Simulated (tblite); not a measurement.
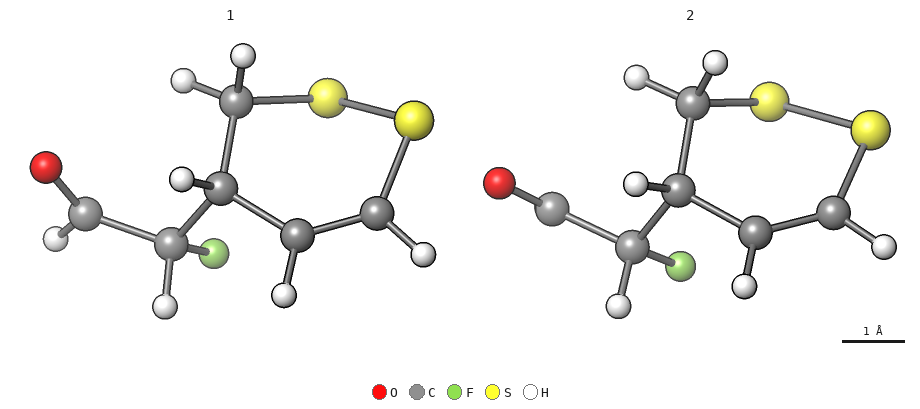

Two geometries of C6H7FOS2, drawn at one scale. One is the start of a relaxation, the other its converged end. A ball-and-stick model, seen at a tilt.

The calculation used GFN2-xTB geometry optimisation, gas phase (tblite). 

Which geometry has the lower energy?

Answer. Structure 2 is the relaxed one. After 92 geometry steps the energy has fallen by 4.81 kcal/mol. An H atom moves most after the best rigid fit: 0.79 Å. By element the largest moves are H 0.79 Å, S 0.50 Å, O 0.32 Å, F 0.29 Å, C 0.19 Å. Some distances before and after: C–O 1.236 → 1.197 Å, C–C 1.536 → 1.502 Å, C–S 1.727 → 1.751 Å, C–C 1.494 → 1.512 Å. Bond angles that change, for instance: S–C–H 115.7° → 110.7°, O–C–H 119.5° → 122.8°, H–C–H 106.0° → 109.2°. Among other motions, torsion angles change about C–C by about 30°. Cost: 2.3 s on 1 thread of Intel(R) Xeon(R) Processor @ 2.50GHz, with other jobs on the host.
